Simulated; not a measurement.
**LiTa4H2: one candidate of a structure search**

The task: take a trial cell of LiTa4H2 to zero force and stress.

Computed with an electronic-structure code (DFT PBE, scalar-relativistic, plane waves, PAW, unless a step's input says otherwise).

## (1) Starting point

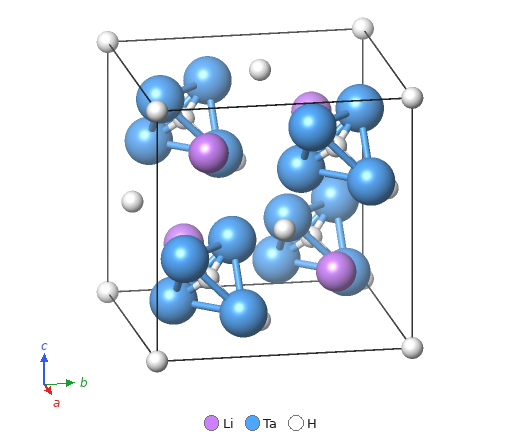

The starting structure, seen slightly off an axis (lithium purple, tantalum blue, hydrogen white). Atoms on the faces are drawn again on the opposite ones. The cell drawn here is the conventional one.

Structure file:

```cif
data_structure
_symmetry_space_group_name_H-M 'F-43m'
_symmetry_Int_Tables_number 216
_cell_length_a 7.1065
_cell_length_b 7.1065
_cell_length_c 7.1065
_cell_angle_alpha 90.000
_cell_angle_beta 90.000
_cell_angle_gamma 90.000
_cell_volume 358.90
loop_
_atom_site_label
_atom_site_type_symbol
_atom_site_symmetry_multiplicity
_atom_site_Wyckoff_symbol
_atom_site_fract_x
_atom_site_fract_y
_atom_site_fract_z
_atom_site_occupancy
Li1 Li 4 c 0.25000 0.25000 0.25000 1
Ta1 Ta 16 e 0.36473 0.13527 0.86473 1
H1 H 4 d 0.25000 0.25000 0.75000 1
H2 H 4 a 0.00000 0.00000 0.00000 1
```

The cell is invented: random cell by space group and Wyckoff sites (F-43m, No. 216). Lengths come from tabulated atomic sizes and are only a guess.

## (2) Probe: one point on a coarse mesh

Input file input.yaml:

```yaml
crystal:
  lattice:
    - [0.0, 3.55327156, 3.55327156]
    - [3.55327156, 0.0, 3.55327156]
    - [3.55327156, 3.55327156, 0.0]
  atoms:
    - { symbol: Li, position: [0.75, 0.75, 0.75] }
    - { symbol: Ta, position: [0.36473349, 0.36473349, 0.36473349] }
    - { symbol: Ta, position: [0.36473349, 0.36473349, 0.90579952] }
    - { symbol: Ta, position: [0.36473349, 0.90579952, 0.36473349] }
    - { symbol: Ta, position: [0.90579952, 0.36473349, 0.36473349] }
    - { symbol: H, position: [0.25, 0.25, 0.25] }
    - { symbol: H, position: [0.0, 0.0, 0.0] }
basis:
  ecutwfc: 420
kpoints:
  mp_grid: { grid: [4, 4, 4] }
hamiltonian:
  xc: pbe
scf:
  occupations: { method: gaussian, width: 0.1 }
  lower_state_search: "off"
output:
  forces: true
  stress: true
  eigenvalues: true
```

Run with:

```
$ dft run input.yaml --threads 1 --pin off --max-ram 2048MiB --backend cpu --events-out ev --progress --plain --runs-dir out
```

What it wrote, shortened:

```text
Warning: RAYON_NUM_THREADS=1 ignored (pool sized by the plan → 1); use --threads N
[...]
Pseudopotentials: kind: paw
Pseudopotential: Li, paw, valence charge 3, recommended cutoff 420 eV (normal), Li.paw
Pseudopotential: Ta, paw, valence charge 13, recommended cutoff 420 eV (normal), Ta.paw
Pseudopotential: H, paw, valence charge 1, recommended cutoff 420 eV (normal), H.paw
Functional definition: PBE
[...]
Crystal: 7 atoms, lattice volume = 89.725 Å³
Basis set: ecut = 420 eV, 1807 PW (Γ), exchange–correlation on 72×72×72 points (8 copies of the dense FFT grid, shifted against one another)
Bands: 36, of which v1, the nominal top of the filled ones, is band 29 counted from 1 (28 counted from 0)
Symmetry: 24 space group operations
[...]
Free energy (F): -39944.568542 eV
[...]
E sigma→0 (E₀):  -39944.561156 eV
Entropy (-TS):   -0.014773 eV (-2.110 meV/atom)
Fermi energy:    15.376965 eV
[...]
--- Forces (eV/Å), atoms counted from 1 ---
  atom   1  Li     0.00000000     0.00000000    -0.00000000
  atom   2  Ta    11.89540660    11.89540660    11.89540660
  atom   3  Ta   -11.89540660   -11.89540660    11.89540660
  atom   4  Ta   -11.89540660    11.89540660   -11.89540660
  atom   5  Ta    11.89540660   -11.89540660   -11.89540660
  atom   6  H     -0.00000000     0.00000000     0.00000000
  atom   7  H     -0.00000000     0.00000000     0.00000000
[...]
--- Stress (GPa, compression-positive) ---
       87.377964       0.000000       0.000000
       -0.000000      87.377964      -0.000000
        0.000000      -0.000000      87.377964
  P = ⅓ Tr σ = 87.3780 GPa (873.780 kbar)
--- Band table (eV; the first three rows and the last of 8) ---
[...]
```

It took 7.4 s on 1 thread of Arm Neoverse V1, shared host; peak memory 0.31 GiB.

From the probe: pressure 87.4 GPa, largest force 20.60 eV/Å, gap on this mesh none (metal). A guess like this is first relaxed loosely on the coarse mesh.

[end of part 1 of 3]
